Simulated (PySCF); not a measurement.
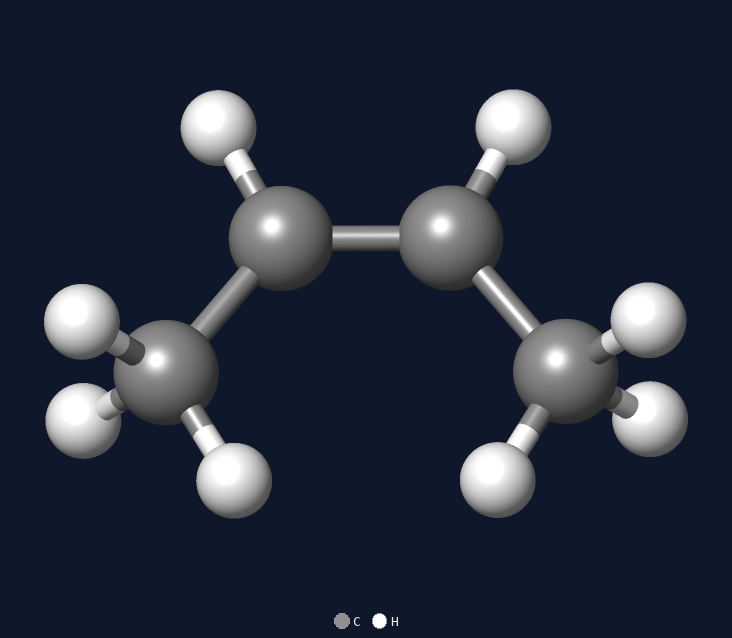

Source: calculation with PySCF.

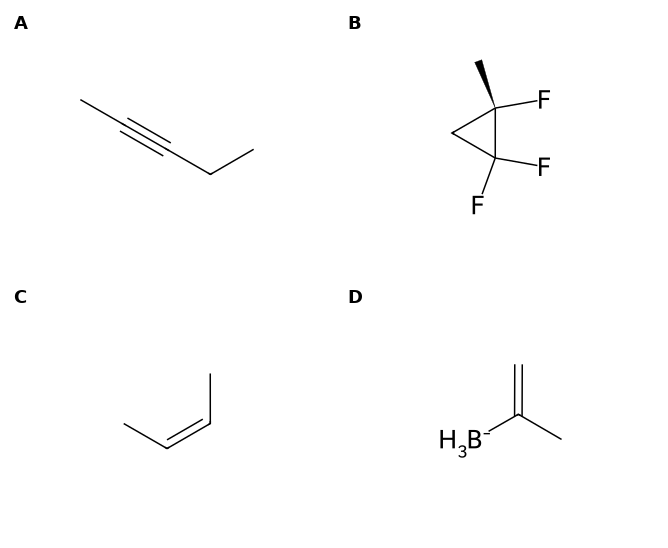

> Which structural formula matches the 3D model?

C, `C/C=C\C`.

Run times: 4 timed runs behind this (inputs of 12 to 13 atoms) took 6.8 to 41 s of wall time each, on one thread (processor not recorded).
